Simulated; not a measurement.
## Run report: SnPH$_{6}$Cl, molecular dynamics (part 1 of 4)

The run: molecular dynamics of SnPH$_{6}$Cl. Method and program: RHF/def2-SVP.

It belongs to a series of runs on one base structure; here: dynamics from the highest image of the converged band.

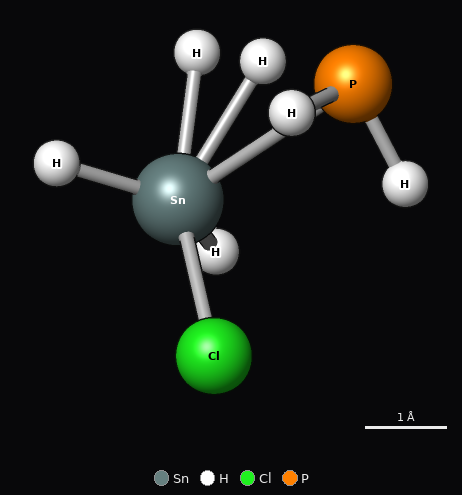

Fig. 1: The structure as given in the input (ball-and-stick view, seen at a tilt). Sticks mark near contacts. Bond lengths as drawn: Cl–Sn 2.42 Å, H–P 1.41 Å, H–Sn 1.69 to 2.01 Å and P–Sn 2.92 Å.

## Input file
```yaml
crystal:
  periodic: [false, false, false]
  atoms:
    - { symbol: Sn, position_ang: [0.183699, 0.163975, 0.000643] }
    - { symbol: H, position_ang: [0.487928, -0.350809, 1.88111] }
    - { symbol: H, position_ang: [1.479228, -0.803444, -0.477681] }
    - { symbol: Cl, position_ang: [0.053034, 1.618101, -1.934471] }
    - { symbol: H, position_ang: [-1.462444, -0.14418, 0.202729] }
    - { symbol: P, position_ang: [1.11157, 2.429734, 1.597786] }
    - { symbol: H, position_ang: [2.076581, 2.480029, 0.571102] }
    - { symbol: H, position_ang: [0.064362, 3.065752, 0.90548] }
    - { symbol: H, position_ang: [0.732342, 0.778044, 1.831005] }
basis:
  gaussian: { orbitals: def2-SVP }
hamiltonian:
  xc: hf
md:
  timestep: 0.5
  n_steps: 200
  ensemble: nve
  temperature: 100.0
  initial_velocities: maxwell_boltzmann
  seed: 4054
```

Run on 1 thread of Arm Neoverse V1, 24 GiB of memory available, shared host.

Command:
```bash
dft run input.yaml --threads 1 --pin off --max-ram 2048MiB --backend cpu --events-out ev --progress --plain --runs-dir out
```

## The program's output
```
Engine: dft, aarch64-unknown-linux-gnu
Functional definition: HF
  exchange = exact_x
  correlation = 0
1040 factors; integrals over basis functions are off by at most 3.4e-4 eV
mean field evaluation 1: about -27664.2877 eV, gradient 1.9e1 eV
mean field evaluation 2: about -27664.2936 eV, gradient 1.9e1 eV
mean field evaluation 4: about -27665.7920 eV, gradient 1.9e0 eV
mean field evaluation 8: about -27665.8166 eV, gradient 3.9e-4 eV
mean field -27665.81662172 eV, -1016.7000082843 hartree, gradient 8.1e-6 eV, S^2 0.000000; 0 other end points of the search recorded, 0 dependent functions left out
the calculation of the forces begins
reference -27665.81662172 eV, -1016.7000082843 hartree; 30, 30 occupied and 62, 62 virtual orbitals, 1040 factors
md step     0: t =     0.00 fs  T =   100.0 K  F+E_penalty+E_count = -27665.81662172 eV  E_kin = 0.090482 eV  conserved = -27665.72613972 eV  (29 SCF iters)
these checks for a lower state are left out or cut short: starts, cluster_reference, orbital_swaps, neighbouring_geometries, increment
1040 factors; integrals over basis functions are off by at most 3.4e-4 eV
mean field evaluation 16: about -27665.8160 eV, gradient 1.6e-4 eV
mean field -27665.81599019 eV, -1016.6999850760 hartree, gradient 8.4e-6 eV, S^2 0.000000; 0 other end points of the search recorded, 0 dependent functions left out
the calculation of the forces begins
reference -27665.81599019 eV, -1016.6999850760 hartree; 30, 30 occupied and 62, 62 virtual orbitals, 1040 factors
md step     1: t =     0.50 fs  T =    99.3 K  F+E_penalty+E_count = -27665.81599019 eV  E_kin = 0.089853 eV  conserved = -27665.72613714 eV  (29 SCF iters)
[... from here on the SCF iterations and repeated set-up lines of each step are left out, up to the last step ...]
md step     2: t =     1.00 fs  T =    97.5 K  F+E_penalty+E_count = -27665.81435228 eV  E_kin = 0.088227 eV  conserved = -27665.72612480 eV  (29 SCF iters)
md step     3: t =     1.50 fs  T =    94.8 K  F+E_penalty+E_count = -27665.81191632 eV  E_kin = 0.085813 eV  conserved = -27665.72610312 eV  (29 SCF iters)
md step     4: t =     2.00 fs  T =    91.7 K  F+E_penalty+E_count = -27665.80904195 eV  E_kin = 0.082970 eV  conserved = -27665.72607210 eV  (29 SCF iters)
md step     5: t =     2.50 fs  T =    88.6 K  F+E_penalty+E_count = -27665.80623879 eV  E_kin = 0.080207 eV  conserved = -27665.72603152 eV  (29 SCF iters)
md step     6: t =     3.00 fs  T =    86.4 K  F+E_penalty+E_count = -27665.80417040 eV  E_kin = 0.078190 eV  conserved = -27665.72598040 eV  (28 SCF iters)
md step     7: t =     3.50 fs  T =    85.9 K  F+E_penalty+E_count = -27665.80367060 eV  E_kin = 0.077754 eV  conserved = -27665.72591651 eV  (27 SCF iters)
md step     8: t =     4.00 fs  T =    88.4 K  F+E_penalty+E_count = -27665.80577983 eV  E_kin = 0.079944 eV  conserved = -27665.72583609 eV  (27 SCF iters)
md step     9: t =     4.50 fs  T =    95.1 K  F+E_penalty+E_count = -27665.81180797 eV  E_kin = 0.086074 eV  conserved = -27665.72573351 eV  (27 SCF iters)
md step    10: t =     5.00 fs  T =   108.1 K  F+E_penalty+E_count = -27665.82342783 eV  E_kin = 0.097826 eV  conserved = -27665.72560215 eV  (27 SCF iters)
md step    11: t =     5.50 fs  T =   129.7 K  F+E_penalty+E_count = -27665.84278870 eV  E_kin = 0.117351 eV  conserved = -27665.72543723 eV  (27 SCF iters)
md step    12: t =     6.00 fs  T =   162.9 K  F+E_penalty+E_count = -27665.87260800 eV  E_kin = 0.147364 eV  conserved = -27665.72524428 eV  (26 SCF iters)
md step    13: t =     6.50 fs  T =   211.2 K  F+E_penalty+E_count = -27665.91612242 eV  E_kin = 0.191066 eV  conserved = -27665.72505660 eV  (26 SCF iters)
md step    14: t =     7.00 fs  T =   278.1 K  F+E_penalty+E_count = -27665.97664013 eV  E_kin = 0.251671 eV  conserved = -27665.72496925 eV  (27 SCF iters)
md step    15: t =     7.50 fs  T =   365.9 K  F+E_penalty+E_count = -27666.05621872 eV  E_kin = 0.331033 eV  conserved = -27665.72518531 eV  (27 SCF iters)
md step    16: t =     8.00 fs  T =   471.7 K  F+E_penalty+E_count = -27666.15287200 eV  E_kin = 0.426843 eV  conserved = -27665.72602916 eV  (27 SCF iters)
md step    17: t =     8.50 fs  T =   584.2 K  F+E_penalty+E_count = -27666.25634719 eV  E_kin = 0.528575 eV  conserved = -27665.72777210 eV  (27 SCF iters)
md step    18: t =     9.00 fs  T =   680.2 K  F+E_penalty+E_count = -27666.34548784 eV  E_kin = 0.615490 eV  conserved = -27665.72999779 eV  (27 SCF iters)
md step    19: t =     9.50 fs  T =   736.0 K  F+E_penalty+E_count = -27666.39656901 eV  E_kin = 0.665908 eV  conserved = -27665.73066129 eV  (27 SCF iters)
md step    20: t =    10.00 fs  T =   758.6 K  F+E_penalty+E_count = -27666.41354071 eV  E_kin = 0.686439 eV  conserved = -27665.72710195 eV  (27 SCF iters)
md step    21: t =    10.50 fs  T =   814.7 K  F+E_penalty+E_count = -27666.45895722 eV  E_kin = 0.737165 eV  conserved = -27665.72179231 eV  (28 SCF iters)
md step    22: t =    11.00 fs  T =   980.4 K  F+E_penalty+E_count = -27666.60984063 eV  E_kin = 0.887092 eV  conserved = -27665.72274910 eV  (27 SCF iters)
md step    23: t =    11.50 fs  T =  1240.3 K  F+E_penalty+E_count = -27666.85158410 eV  E_kin = 1.122253 eV  conserved = -27665.72933100 eV  (26 SCF iters)
md step    24: t =    12.00 fs  T =  1496.3 K  F+E_penalty+E_count = -27667.08721557 eV  E_kin = 1.353925 eV  conserved = -27665.73329044 eV  (26 SCF iters)
md step    25: t =    12.50 fs  T =  1676.3 K  F+E_penalty+E_count = -27667.24930350 eV  E_kin = 1.516745 eV  conserved = -27665.73255829 eV  (26 SCF iters)
md step    26: t =    13.00 fs  T =  1778.6 K  F+E_penalty+E_count = -27667.33912743 eV  E_kin = 1.609278 eV  conserved = -27665.72984969 eV  (26 SCF iters)
md step    27: t =    13.50 fs  T =  1840.9 K  F+E_penalty+E_count = -27667.39294218 eV  E_kin = 1.665657 eV  conserved = -27665.72728498 eV  (26 SCF iters)
md step    28: t =    14.00 fs  T =  1904.6 K  F+E_penalty+E_count = -27667.44891607 eV  E_kin = 1.723348 eV  conserved = -27665.72556777 eV  (26 SCF iters)
md step    29: t =    14.50 fs  T =  1999.2 K  F+E_penalty+E_count = -27667.53373281 eV  E_kin = 1.808919 eV  conserved = -27665.72481380 eV  (26 SCF iters)
md step    30: t =    15.00 fs  T =  2137.5 K  F+E_penalty+E_count = -27667.65916997 eV  E_kin = 1.934056 eV  conserved = -27665.72511362 eV  (25 SCF iters)
md step    31: t =    15.50 fs  T =  2313.7 K  F+E_penalty+E_count = -27667.82016377 eV  E_kin = 2.093476 eV  conserved = -27665.72668730 eV  (25 SCF iters)
md step    32: t =    16.00 fs  T =  2500.1 K  F+E_penalty+E_count = -27667.99187846 eV  E_kin = 2.262185 eV  conserved = -27665.72969357 eV  (25 SCF iters)
md step    33: t =    16.50 fs  T =  2647.7 K  F+E_penalty+E_count = -27668.12917759 eV  E_kin = 2.395708 eV  conserved = -27665.73346957 eV  (25 SCF iters)
md step    34: t =    17.00 fs  T =  2702.5 K  F+E_penalty+E_count = -27668.18048681 eV  E_kin = 2.445318 eV  conserved = -27665.73516896 eV  (25 SCF iters)
md step    35: t =    17.50 fs  T =  2655.4 K  F+E_penalty+E_count = -27668.13311882 eV  E_kin = 2.402646 eV  conserved = -27665.73047252 eV  (25 SCF iters)
md step    36: t =    18.00 fs  T =  2592.8 K  F+E_penalty+E_count = -27668.06795168 eV  E_kin = 2.345983 eV  conserved = -27665.72196825 eV  (25 SCF iters)
md step    37: t =    18.50 fs  T =  2636.0 K  F+E_penalty+E_count = -27668.10721266 eV  E_kin = 2.385100 eV  conserved = -27665.72211278 eV  (25 SCF iters)
md step    38: t =    19.00 fs  T =  2783.1 K  F+E_penalty+E_count = -27668.24874418 eV  E_kin = 2.518191 eV  conserved = -27665.73055295 eV  (25 SCF iters)
md step    39: t =    19.50 fs  T =  2912.7 K  F+E_penalty+E_count = -27668.37037466 eV  E_kin = 2.635444 eV  conserved = -27665.73493039 eV  (26 SCF iters)
md step    40: t =    20.00 fs  T =  2942.2 K  F+E_penalty+E_count = -27668.39525874 eV  E_kin = 2.662186 eV  conserved = -27665.73307251 eV  (25 SCF iters)
md step    41: t =    20.50 fs  T =  2883.9 K  F+E_penalty+E_count = -27668.33867704 eV  E_kin = 2.609413 eV  conserved = -27665.72926393 eV  (25 SCF iters)
md step    42: t =    21.00 fs  T =  2792.9 K  F+E_penalty+E_count = -27668.25323895 eV  E_kin = 2.527041 eV  conserved = -27665.72619796 eV  (25 SCF iters)
md step    43: t =    21.50 fs  T =  2719.9 K  F+E_penalty+E_count = -27668.18548236 eV  E_kin = 2.460998 eV  conserved = -27665.72448470 eV  (28 SCF iters)
md step    44: t =    22.00 fs  T =  2695.1 K  F+E_penalty+E_count = -27668.16262825 eV  E_kin = 2.438604 eV  conserved = -27665.72402463 eV  (26 SCF iters)
md step    45: t =    22.50 fs  T =  2726.9 K  F+E_penalty+E_count = -27668.19206057 eV  E_kin = 2.467313 eV  conserved = -27665.72474801 eV  (26 SCF iters)
md step    46: t =    23.00 fs  T =  2801.9 K  F+E_penalty+E_count = -27668.26193674 eV  E_kin = 2.535171 eV  conserved = -27665.72676592 eV  (25 SCF iters)
md step    47: t =    23.50 fs  T =  2884.9 K  F+E_penalty+E_count = -27668.34034810 eV  E_kin = 2.610277 eV  conserved = -27665.73007151 eV  (25 SCF iters)
md step    48: t =    24.00 fs  T =  2922.6 K  F+E_penalty+E_count = -27668.37801260 eV  E_kin = 2.644429 eV  conserved = -27665.73358380 eV  (25 SCF iters)
md step    49: t =    24.50 fs  T =  2867.9 K  F+E_penalty+E_count = -27668.32885102 eV  E_kin = 2.594969 eV  conserved = -27665.73388192 eV  (24 SCF iters)
md step    50: t =    25.00 fs  T =  2734.8 K  F+E_penalty+E_count = -27668.20190777 eV  E_kin = 2.474457 eV  conserved = -27665.72745095 eV  (25 SCF iters)
md step    51: t =    25.50 fs  T =  2630.5 K  F+E_penalty+E_count = -27668.10022475 eV  E_kin = 2.380106 eV  conserved = -27665.72011891 eV  (25 SCF iters)
md step    52: t =    26.00 fs  T =  2656.8 K  F+E_penalty+E_count = -27668.12723380 eV  E_kin = 2.403907 eV  conserved = -27665.72332671 eV  (27 SCF iters)
md step    53: t =    26.50 fs  T =  2770.8 K  F+E_penalty+E_count = -27668.23869051 eV  E_kin = 2.507035 eV  conserved = -27665.73165548 eV  (26 SCF iters)
md step    54: t =    27.00 fs  T =  2847.7 K  F+E_penalty+E_count = -27668.31085420 eV  E_kin = 2.576618 eV  conserved = -27665.73423629 eV  (25 SCF iters)
md step    55: t =    27.50 fs  T =  2830.0 K  F+E_penalty+E_count = -27668.29216778 eV  E_kin = 2.560607 eV  conserved = -27665.73156056 eV  (25 SCF iters)
md step    56: t =    28.00 fs  T =  2745.9 K  F+E_penalty+E_count = -27668.21237708 eV  E_kin = 2.484529 eV  conserved = -27665.72784854 eV  (24 SCF iters)
md step    57: t =    28.50 fs  T =  2651.8 K  F+E_penalty+E_count = -27668.12453068 eV  E_kin = 2.399385 eV  conserved = -27665.72514534 eV  (25 SCF iters)
md step    58: t =    29.00 fs  T =  2593.4 K  F+E_penalty+E_count = -27668.07031462 eV  E_kin = 2.346524 eV  conserved = -27665.72379099 eV  (25 SCF iters)
md step    59: t =    29.50 fs  T =  2594.8 K  F+E_penalty+E_count = -27668.07148767 eV  E_kin = 2.347831 eV  conserved = -27665.72365647 eV  (27 SCF iters)
md step    60: t =    30.00 fs  T =  2658.6 K  F+E_penalty+E_count = -27668.13023211 eV  E_kin = 2.405509 eV  conserved = -27665.72472285 eV  (25 SCF iters)
md step    61: t =    30.50 fs  T =  2765.4 K  F+E_penalty+E_count = -27668.22930861 eV  E_kin = 2.502187 eV  conserved = -27665.72712114 eV  (26 SCF iters)
md step    62: t =    31.00 fs  T =  2874.2 K  F+E_penalty+E_count = -27668.33128905 eV  E_kin = 2.600592 eV  conserved = -27665.73069748 eV  (26 SCF iters)
md step    63: t =    31.50 fs  T =  2928.9 K  F+E_penalty+E_count = -27668.38399200 eV  E_kin = 2.650117 eV  conserved = -27665.73387539 eV  (25 SCF iters)
md step    64: t =    32.00 fs  T =  2890.9 K  F+E_penalty+E_count = -27668.34846763 eV  E_kin = 2.615767 eV  conserved = -27665.73270079 eV  (25 SCF iters)
md step    65: t =    32.50 fs  T =  2797.3 K  F+E_penalty+E_count = -27668.25603527 eV  E_kin = 2.531044 eV  conserved = -27665.72499098 eV  (25 SCF iters)
md step    66: t =    33.00 fs  T =  2768.5 K  F+E_penalty+E_count = -27668.22464964 eV  E_kin = 2.505019 eV  conserved = -27665.71963064 eV  (27 SCF iters)
md step    67: t =    33.50 fs  T =  2877.2 K  F+E_penalty+E_count = -27668.32879993 eV  E_kin = 2.603362 eV  conserved = -27665.72543765 eV  (26 SCF iters)
md step    68: t =    34.00 fs  T =  3044.3 K  F+E_penalty+E_count = -27668.48752648 eV  E_kin = 2.754525 eV  conserved = -27665.73300142 eV  (26 SCF iters)
md step    69: t =    34.50 fs  T =  3150.2 K  F+E_penalty+E_count = -27668.58426133 eV  E_kin = 2.850323 eV  conserved = -27665.73393870 eV  (25 SCF iters)
md step    70: t =    35.00 fs  T =  3161.4 K  F+E_penalty+E_count = -27668.59118289 eV  E_kin = 2.860466 eV  conserved = -27665.73071667 eV  (25 SCF iters)
md step    71: t =    35.50 fs  T =  3117.8 K  F+E_penalty+E_count = -27668.54824358 eV  E_kin = 2.821034 eV  conserved = -27665.72720926 eV  (25 SCF iters)
md step    72: t =    36.00 fs  T =  3074.5 K  F+E_penalty+E_count = -27668.50676789 eV  E_kin = 2.781865 eV  conserved = -27665.72490296 eV  (26 SCF iters)
md step    73: t =    36.50 fs  T =  3071.2 K  F+E_penalty+E_count = -27668.50281910 eV  E_kin = 2.778899 eV  conserved = -27665.72392004 eV  (25 SCF iters)
md step    74: t =    37.00 fs  T =  3125.7 K  F+E_penalty+E_count = -27668.55230982 eV  E_kin = 2.828176 eV  conserved = -27665.72413351 eV  (26 SCF iters)
md step    75: t =    37.50 fs  T =  3234.0 K  F+E_penalty+E_count = -27668.65178148 eV  E_kin = 2.926208 eV  conserved = -27665.72557318 eV  (26 SCF iters)
md step    76: t =    38.00 fs  T =  3370.6 K  F+E_penalty+E_count = -27668.77814093 eV  E_kin = 3.049780 eV  conserved = -27665.72836104 eV  (25 SCF iters)
md step    77: t =    38.50 fs  T =  3488.4 K  F+E_penalty+E_count = -27668.88846658 eV  E_kin = 3.156355 eV  conserved = -27665.73211113 eV  (26 SCF iters)
md step    78: t =    39.00 fs  T =  3530.9 K  F+E_penalty+E_count = -27668.92948150 eV  E_kin = 3.194845 eV  conserved = -27665.73463622 eV  (25 SCF iters)
md step    79: t =    39.50 fs  T =  3473.1 K  F+E_penalty+E_count = -27668.87416352 eV  E_kin = 3.142503 eV  conserved = -27665.73166080 eV  (26 SCF iters)
md step    80: t =    40.00 fs  T =  3378.0 K  F+E_penalty+E_count = -27668.77970931 eV  E_kin = 3.056505 eV  conserved = -27665.72320459 eV  (25 SCF iters)
md step    81: t =    40.50 fs  T =  3371.2 K  F+E_penalty+E_count = -27668.77092834 eV  E_kin = 3.050338 eV  conserved = -27665.72059067 eV  (25 SCF iters)
md step    82: t =    41.00 fs  T =  3487.6 K  F+E_penalty+E_count = -27668.88384902 eV  E_kin = 3.155613 eV  conserved = -27665.72823615 eV  (25 SCF iters)
md step    83: t =    41.50 fs  T =  3620.5 K  F+E_penalty+E_count = -27669.01023493 eV  E_kin = 3.275923 eV  conserved = -27665.73431194 eV  (25 SCF iters)
md step    84: t =    42.00 fs  T =  3666.8 K  F+E_penalty+E_count = -27669.05146051 eV  E_kin = 3.317786 eV  conserved = -27665.73367475 eV  (25 SCF iters)
md step    85: t =    42.50 fs  T =  3618.0 K  F+E_penalty+E_count = -27669.00367798 eV  E_kin = 3.273620 eV  conserved = -27665.73005757 eV  (25 SCF iters)
md step    86: t =    43.00 fs  T =  3523.6 K  F+E_penalty+E_count = -27668.91496842 eV  E_kin = 3.188210 eV  conserved = -27665.72675856 eV  (25 SCF iters)
md step    87: t =    43.50 fs  T =  3437.1 K  F+E_penalty+E_count = -27668.83472402 eV  E_kin = 3.109961 eV  conserved = -27665.72476334 eV  (25 SCF iters)
md step    88: t =    44.00 fs  T =  3393.4 K  F+E_penalty+E_count = -27668.79451253 eV  E_kin = 3.070458 eV  conserved = -27665.72405502 eV  (35 SCF iters)
md step    89: t =    44.50 fs  T =  3405.4 K  F+E_penalty+E_count = -27668.80584625 eV  E_kin = 3.081316 eV  conserved = -27665.72453040 eV  (26 SCF iters)
md step    90: t =    45.00 fs  T =  3464.5 K  F+E_penalty+E_count = -27668.86098134 eV  E_kin = 3.134713 eV  conserved = -27665.72626806 eV  (26 SCF iters)
md step    91: t =    45.50 fs  T =  3539.8 K  F+E_penalty+E_count = -27668.93226398 eV  E_kin = 3.202921 eV  conserved = -27665.72934250 eV  (25 SCF iters)
md step    92: t =    46.00 fs  T =  3581.0 K  F+E_penalty+E_count = -27668.97315102 eV  E_kin = 3.240116 eV  conserved = -27665.73303550 eV  (25 SCF iters)
md step    93: t =    46.50 fs  T =  3535.1 K  F+E_penalty+E_count = -27668.93314476 eV  E_kin = 3.198667 eV  conserved = -27665.73447764 eV  (26 SCF iters)
md step    94: t =    47.00 fs  T =  3397.1 K  F+E_penalty+E_count = -27668.80331617 eV  E_kin = 3.073796 eV  conserved = -27665.72952008 eV  (26 SCF iters)
md step    95: t =    47.50 fs  T =  3256.8 K  F+E_penalty+E_count = -27668.66798892 eV  E_kin = 2.946813 eV  conserved = -27665.72117609 eV  (25 SCF iters)
md step    96: t =    48.00 fs  T =  3233.0 K  F+E_penalty+E_count = -27668.64700779 eV  E_kin = 2.925273 eV  conserved = -27665.72173480 eV  (26 SCF iters)
md step    97: t =    48.50 fs  T =  3318.4 K  F+E_penalty+E_count = -27668.73277725 eV  E_kin = 3.002593 eV  conserved = -27665.73018448 eV  (25 SCF iters)
md step    98: t =    49.00 fs  T =  3391.3 K  F+E_penalty+E_count = -27668.80292987 eV  E_kin = 3.068561 eV  conserved = -27665.73436874 eV  (25 SCF iters)
md step    99: t =    49.50 fs  T =  3372.2 K  F+E_penalty+E_count = -27668.78367221 eV  E_kin = 3.051230 eV  conserved = -27665.73244240 eV  (24 SCF iters)
md step   100: t =    50.00 fs  T =  3274.9 K  F+E_penalty+E_count = -27668.69185944 eV  E_kin = 2.963189 eV  conserved = -27665.72867020 eV  (25 SCF iters)
md step   101: t =    50.50 fs  T =  3154.5 K  F+E_penalty+E_count = -27668.57996906 eV  E_kin = 2.854299 eV  conserved = -27665.72567051 eV  (25 SCF iters)
md step   102: t =    51.00 fs  T =  3061.1 K  F+E_penalty+E_count = -27668.49374922 eV  E_kin = 2.769720 eV  conserved = -27665.72402878 eV  (26 SCF iters)
md step   103: t =    51.50 fs  T =  3023.6 K  F+E_penalty+E_count = -27668.45942934 eV  E_kin = 2.735781 eV  conserved = -27665.72364823 eV  (26 SCF iters)
md step   104: t =    52.00 fs  T =  3049.0 K  F+E_penalty+E_count = -27668.48322346 eV  E_kin = 2.758756 eV  conserved = -27665.72446760 eV  (26 SCF iters)
md step   105: t =    52.50 fs  T =  3122.4 K  F+E_penalty+E_count = -27668.55185410 eV  E_kin = 2.825253 eV  conserved = -27665.72660118 eV  (25 SCF iters)
md step   106: t =    53.00 fs  T =  3206.9 K  F+E_penalty+E_count = -27668.63172704 eV  E_kin = 2.901707 eV  conserved = -27665.73001965 eV  (25 SCF iters)
md step   107: t =    53.50 fs  T =  3247.6 K  F+E_penalty+E_count = -27668.67207106 eV  E_kin = 2.938514 eV  conserved = -27665.73355727 eV  (24 SCF iters)
```

Run time: the run behind this (9 atoms in its input) took 7.3 min of wall time on one thread of Arm Neoverse V1. The machine was shared, so the time is rough. The program was a development build.
